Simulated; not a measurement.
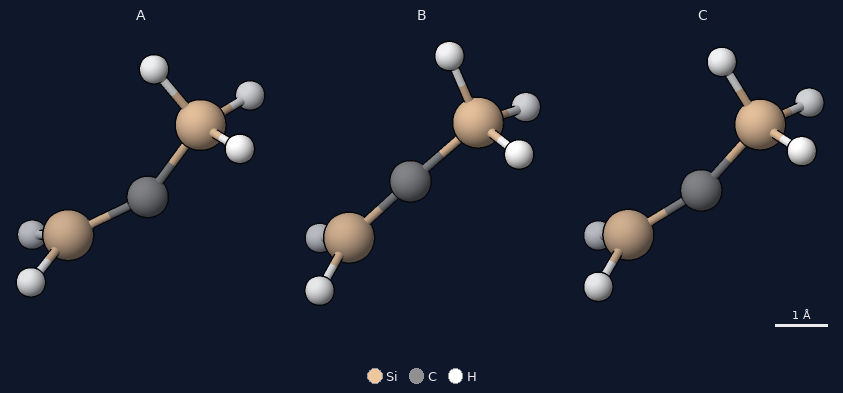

3 geometries from one relaxation of CH5Si2 (multiplicity 2), in shuffled order. A ball-and-stick model, seen from a free direction.

The run was meant to prepare an end point of a later path (torsion) calculation, from a guessed geometry; whether the relaxed structure still is that end point isn't judged here.

Level of theory: UKS PBE0-D4/6-31G*. Set-up: collinear spin; force threshold 0.015 eV/Å; at most 40 steps.

### Put them in the order of the run, from the start to the converged end.

A, C, B. They are steps 0, 2, 6, at +0.233 eV, +0.057 eV relative to the last. The largest move after the best rigid fit is that of the C atom, 0.48 Å. Largest moves by element: C 0.48 Å, H 0.40 Å, Si 0.10 Å. Among the contacts that change: C–Si 1.743 → 1.689 Å, C–Si 1.840 → 1.818 Å, H–Si 1.471 → 1.492 Å. Among the angles between lasting bonds that change: Si–C–Si 151.7° → 178.5°, H–Si–H 107.4° → 114.3°, C–Si–H 115.9° → 110.4°. Over 6 geometry steps the energy falls by 0.233 eV. The largest force component goes from 1.3 to 0.0066 eV/Å.

Time and hardware: the PBE0-D4/6-31G* relaxation behind this (8 atoms in its input) took 27 s on one thread of Arm Neoverse V2. Launch command: `dft run input.yaml --threads 1 --pin off --max-ram 2048MiB --backend cpu --events-out ev --progress --plain --runs-dir out`. The host was shared with other jobs. The program was a development build.
